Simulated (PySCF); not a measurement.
# Geometry relaxation of C2H7NOSi

The run: geometry relaxation of C2H7NOSi. Method and program: PBE0-D3(BJ)/def2-SVP geometry optimisation, gas phase (PySCF 2.14.0).

It belongs to a series of runs on one base structure; here: constitutional isomer.

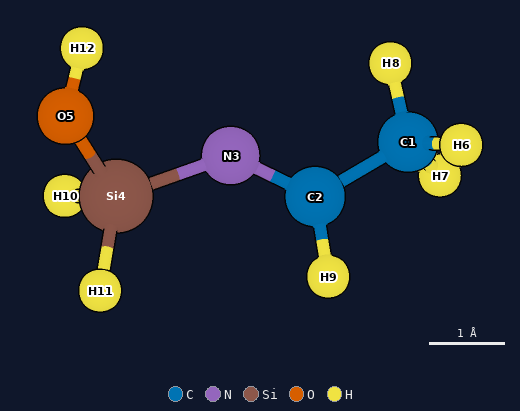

The starting structure (ball-and-stick view, seen at a tilt; atoms are numbered from 1 in the order of the input). Bond lengths as drawn: C–C 1.51 Å, C–H 1.06 to 1.12 Å, C–N 1.26 Å, H–O 0.94 Å, H–Si 1.47 to 1.48 Å, N–Si 1.67 Å and O–Si 1.64 Å.

Summary

| quantity | value |
| --- | --- |
| outcome | converged |
| total energy | −499.325339 hartree |
| dipole moment | 1.84 D |
| point group | C1 |
| hardware | 1 CPU thread, shared host |
| wall time | 50 s |
| peak memory | 0.44 GiB |

Input file
```
{"job": {"xc": "PBE0", "basis": "def2-SVP", "d3": "d3bj", "grid": 1, "shake": 0.01, "kind": "geom"}, "charge": 0, "multiplicity": 1}
C      2.222910    -0.058470    -0.176390
C      0.852360    -0.183990     0.442980
N     -0.219270    -0.060220    -0.217480
Si    -1.843300    -0.210210     0.156420
O     -2.624090     1.062340    -0.517490
H      2.745590     0.774160     0.310760
H      2.779630    -0.954480    -0.042470
H      2.125180     0.189230    -1.245990
H      0.876230    -0.393080     1.542370
H     -2.247300    -1.472260    -0.481550
H     -2.318850    -0.129060     1.557690
H     -2.309410     1.407780    -1.337870
```

The first line tells a small driver script what to run in PySCF; the rest is the geometry in Å.

Run as:
```bash
OMP_NUM_THREADS=1 python <driver script> task.json out
```

The program's output
```
step   0  E = -499.31839765  max force = 0.041208
step   1  E = -499.32462255  max force = 0.005079
step   2  E = -499.32490832  max force = 0.003178
step   3  E = -499.32491093  max force = 0.002756
step   4  E = -499.32499529  max force = 0.001607
step   5  E = -499.32505792  max force = 0.001040
step   6  E = -499.32512172  max force = 0.001302
step   7  E = -499.32519528  max force = 0.000985
step   8  E = -499.32525824  max force = 0.001080
step   9  E = -499.32528555  max force = 0.001129
step  10  E = -499.32531273  max force = 0.000874
step  11  E = -499.32532945  max force = 0.000441
step  12  E = -499.32533879  max force = 0.000351
optimisation converged
```

Trajectory as extended XYZ (Å, eV, eV/Å), 9 of the 13 frames kept, from step=0 to step=12
```
12
Properties=species:S:1:pos:R:3:forces:R:3 step=0 energy=-13587.14567
C     2.2229   -0.0585   -0.1764   -1.4000   1.3715  -0.2866
C     0.8524   -0.1840    0.4430    0.3480   0.0001  -0.2655
N    -0.2193   -0.0602   -0.2175    2.1190   0.0027   0.0645
Si   -1.8433   -0.2102    0.1564   -1.6243  -0.0372   0.1881
O    -2.6241    1.0623   -0.5175   -0.7678   0.4362   0.5151
H     2.7456    0.7742    0.3108    0.2522   0.0061   0.1680
H     2.7796   -0.9545   -0.0425    0.8083  -1.1259   0.2170
H     2.1252    0.1892   -1.2460    0.0015  -0.1722   0.1002
H     0.8762   -0.3931    1.5424   -0.1289   0.0003  -0.1571
H    -2.2473   -1.4723   -0.4815   -0.1343  -0.5135  -0.0433
H    -2.3188   -0.1291    1.5577    0.1818  -0.2031   0.3425
H    -2.3094    1.4078   -1.3379    0.3447   0.2349  -0.8427
12
Properties=species:S:1:pos:R:3:forces:R:3 step=2 energy=-13587.32283
C     2.2363   -0.0163   -0.0731    0.0043  -0.0095  -0.0511
C     0.8293   -0.1759    0.4002   -0.0105  -0.0161   0.1507
N    -0.1827   -0.0393   -0.3434    0.0027  -0.0343  -0.1634
Si   -1.8690   -0.2104    0.0618    0.0552  -0.0293   0.0693
O    -2.6843    1.0856   -0.5729   -0.0345   0.0821   0.0090
H     2.7428    0.7800    0.4972   -0.0048  -0.0036   0.0078
H     2.8077   -0.9433    0.1072   -0.0289   0.0284   0.0033
H     2.2545    0.2257   -1.1441    0.0016   0.0037   0.0037
H     0.7376   -0.4289    1.4829    0.0109   0.0048   0.0070
H    -2.3247   -1.5038   -0.5301    0.0196   0.0004  -0.0194
H    -2.1448   -0.2007    1.5310   -0.0071  -0.0005  -0.0055
H    -2.3599    1.3928   -1.4251   -0.0085  -0.0262  -0.0115
12
Properties=species:S:1:pos:R:3:forces:R:3 step=3 energy=-13587.32290
C     2.2271   -0.0161   -0.0766    0.0316   0.0692   0.1061
C     0.8258   -0.1745    0.4128    0.0843   0.0686  -0.1417
N    -0.1731   -0.0480   -0.3516   -0.0722  -0.0680   0.0333
Si   -1.8562   -0.2165    0.0598   -0.0969   0.0066   0.0373
O    -2.6732    1.0879   -0.5595   -0.0196   0.0495   0.0375
H     2.7340    0.7893    0.4817    0.0132  -0.0088  -0.0159
H     2.7991   -0.9357    0.1151    0.0725  -0.0798   0.0106
H     2.2364    0.2105   -1.1513   -0.0219  -0.0018   0.0335
H     0.7322   -0.4088    1.4999   -0.0159   0.0072  -0.0376
H    -2.3131   -1.5003   -0.5510    0.0056  -0.0146   0.0026
H    -2.1396   -0.2124    1.5283    0.0258  -0.0272  -0.0130
H    -2.3567    1.3901   -1.4158   -0.0064  -0.0009  -0.0528
12
Properties=species:S:1:pos:R:3:forces:R:3 step=4 energy=-13587.32520
C     2.2319   -0.0169   -0.0743   -0.0072   0.0550   0.0540
C     0.8257   -0.1723    0.4027    0.0263   0.0490  -0.0623
N    -0.1760   -0.0467   -0.3593    0.0152  -0.0561   0.0087
Si   -1.8578   -0.2160    0.0599   -0.0827   0.0156   0.0226
O    -2.6797    1.0878   -0.5559   -0.0036   0.0396   0.0315
H     2.7359    0.7874    0.4879    0.0041  -0.0066  -0.0130
H     2.8010   -0.9382    0.1224    0.0478  -0.0590   0.0065
H     2.2504    0.2095   -1.1486   -0.0093   0.0013   0.0169
H     0.7283   -0.4061    1.4893   -0.0092   0.0039  -0.0178
H    -2.3160   -1.5008   -0.5478    0.0048  -0.0108   0.0017
H    -2.1328   -0.2121    1.5297    0.0248  -0.0249  -0.0104
H    -2.3681    1.3899   -1.4143   -0.0111  -0.0069  -0.0385
12
Properties=species:S:1:pos:R:3:forces:R:3 step=6 energy=-13587.32864
C     2.2381   -0.0192   -0.0662   -0.0291   0.0169  -0.0117
C     0.8210   -0.1640    0.3805   -0.0217   0.0242   0.0359
N    -0.1742   -0.0540   -0.3937    0.0670  -0.0298  -0.0136
Si   -1.8523   -0.2183    0.0533   -0.0505   0.0255  -0.0126
O    -2.6877    1.0935   -0.5317    0.0432  -0.0047   0.0205
H     2.7316    0.7923    0.4943   -0.0033   0.0000  -0.0040
H     2.8019   -0.9396    0.1574    0.0069  -0.0154  -0.0027
H     2.2810    0.1910   -1.1427    0.0072   0.0019  -0.0048
H     0.7050   -0.3772    1.4693   -0.0001  -0.0010   0.0082
H    -2.3249   -1.4990   -0.5530   -0.0054   0.0056  -0.0038
H    -2.0860   -0.2280    1.5294    0.0093  -0.0134   0.0021
H    -2.4107    1.3881   -1.4051   -0.0235  -0.0097  -0.0134
12
Properties=species:S:1:pos:R:3:forces:R:3 step=8 energy=-13587.33235
C     2.2404   -0.0215   -0.0525   -0.0003  -0.0028  -0.0055
C     0.8131   -0.1517    0.3642    0.0040   0.0211  -0.0190
N    -0.1599   -0.0954   -0.4451   -0.0116  -0.0182   0.0555
Si   -1.8363   -0.2315    0.0348    0.0024   0.0106  -0.0261
O    -2.6646    1.1132   -0.4826    0.0435  -0.0075   0.0034
H     2.7162    0.8196    0.4787   -0.0023  -0.0010   0.0015
H     2.8029   -0.9271    0.2298   -0.0019   0.0008  -0.0008
H     2.3104    0.1353   -1.1367    0.0017  -0.0019  -0.0016
H     0.6670   -0.3020    1.4602   -0.0002  -0.0017   0.0009
H    -2.3613   -1.4812   -0.5917   -0.0006   0.0046  -0.0072
H    -2.0111   -0.2782    1.5183   -0.0104   0.0019  -0.0010
H    -2.4740    1.3859   -1.3857   -0.0242  -0.0061   0.0000
12
Properties=species:S:1:pos:R:3:forces:R:3 step=9 energy=-13587.33309
C     2.2417   -0.0231   -0.0478    0.0109  -0.0038   0.0031
C     0.8131   -0.1474    0.3660    0.0091   0.0030  -0.0392
N    -0.1549   -0.1117   -0.4505   -0.0400  -0.0118   0.0581
Si   -1.8336   -0.2361    0.0274    0.0281   0.0034  -0.0178
O    -2.6507    1.1216   -0.4717    0.0252   0.0064  -0.0002
H     2.7145    0.8283    0.4693    0.0017  -0.0002   0.0030
H     2.8047   -0.9228    0.2529   -0.0059   0.0063   0.0010
H     2.3156    0.1135   -1.1345   -0.0017  -0.0021   0.0011
H     0.6615   -0.2757    1.4642   -0.0016   0.0000  -0.0016
H    -2.3746   -1.4722   -0.6120    0.0070   0.0022  -0.0068
H    -2.0040   -0.2958    1.5111   -0.0145   0.0045  -0.0005
H    -2.4905    1.3869   -1.3827   -0.0182  -0.0080  -0.0002
12
Properties=species:S:1:pos:R:3:forces:R:3 step=10 energy=-13587.33383
C     2.2438   -0.0249   -0.0427    0.0095   0.0011   0.0086
C     0.8153   -0.1468    0.3723    0.0131  -0.0049  -0.0364
N    -0.1511   -0.1271   -0.4462   -0.0449   0.0057   0.0375
Si   -1.8327   -0.2375    0.0213    0.0273  -0.0094  -0.0077
O    -2.6352    1.1309   -0.4697    0.0050   0.0205   0.0060
H     2.7149    0.8340    0.4636    0.0013  -0.0014   0.0012
H     2.8077   -0.9196    0.2698    0.0033  -0.0021   0.0043
H     2.3178    0.0973   -1.1313   -0.0033  -0.0014   0.0045
H     0.6625   -0.2590    1.4721   -0.0015   0.0010  -0.0033
H    -2.3825   -1.4617   -0.6329    0.0077  -0.0046  -0.0031
H    -2.0143   -0.3049    1.5035   -0.0089   0.0044  -0.0033
H    -2.5033    1.3849   -1.3881   -0.0086  -0.0091  -0.0083
12
Properties=species:S:1:pos:R:3:forces:R:3 step=12 energy=-13587.33454
C     2.2483   -0.0295   -0.0338   -0.0021   0.0000   0.0014
C     0.8197   -0.1479    0.3824    0.0001  -0.0120   0.0089
N    -0.1493   -0.1241   -0.4319    0.0062   0.0181  -0.0139
Si   -1.8340   -0.2297    0.0151   -0.0046  -0.0097   0.0047
O    -2.6291    1.1398   -0.4847   -0.0037   0.0124   0.0040
H     2.7229    0.8261    0.4749   -0.0002   0.0002  -0.0006
H     2.8091   -0.9271    0.2760    0.0026  -0.0024   0.0022
H     2.3216    0.0954   -1.1220    0.0004  -0.0002   0.0011
H     0.6692   -0.2625    1.4823   -0.0002   0.0022   0.0001
H    -2.3735   -1.4532   -0.6491    0.0009  -0.0029   0.0012
H    -2.0418   -0.2951    1.4939    0.0015   0.0016  -0.0015
H    -2.5203    1.3733   -1.4114   -0.0008  -0.0071  -0.0075
```

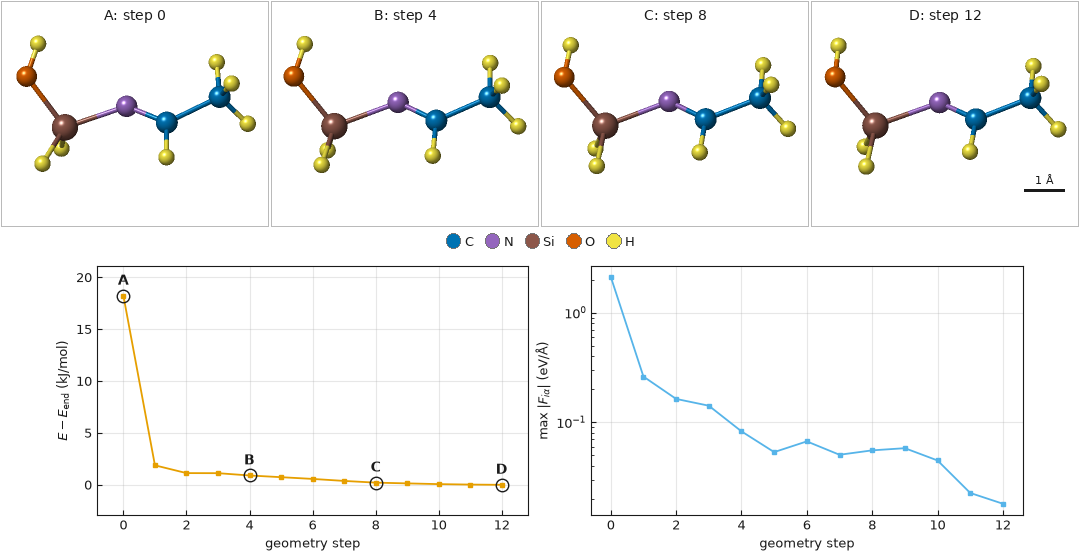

Frames of the relaxation (ball-and-stick view, seen at a tilt) above the curves, on which the letters mark them (steps are counted from 0).

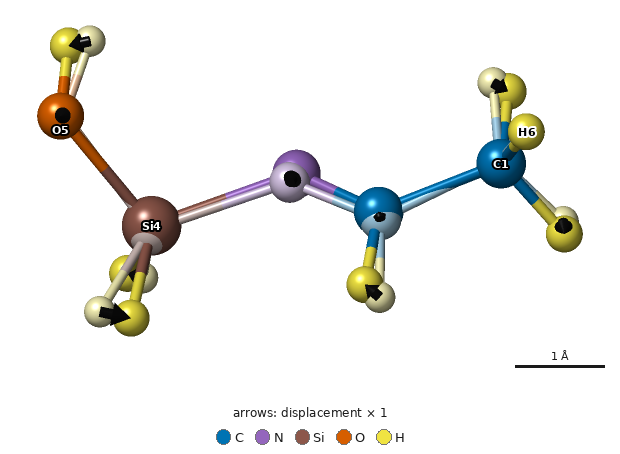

Start (faint) and end (solid) with the displacements as black arrows, at true length (ball-and-stick view, seen at a tilt). The two geometries are laid on each other by the best rigid fit. The largest move after the best rigid fit is that of H11, 0.36 Å. Largest moves by element: H 0.36 Å, N 0.22 Å, O 0.17 Å, C 0.10 Å, Si 0.06 Å. Distances before and after: N3–Si4 1.673 → 1.746 Å, C1–H7 1.063 → 1.103 Å, Si4–O5 1.638 → 1.661 Å, Si4–H10 1.471 → 1.493 Å. Among the angles that change: C2–N3–Si4 134.2° → 124.9°, N3–Si4–H11 121.2° → 113.0°, O5–Si4–H11 101.2° → 105.5°. After 12 geometry steps the energy has fallen by 18.2 kJ/mol. Largest force component: 2.1 eV/Å at the start, 0.018 eV/Å at the end. (Atoms are counted from 1 in the order of the input.)

Hardware: one thread of Arm Neoverse V2. The machine was shared with other jobs.
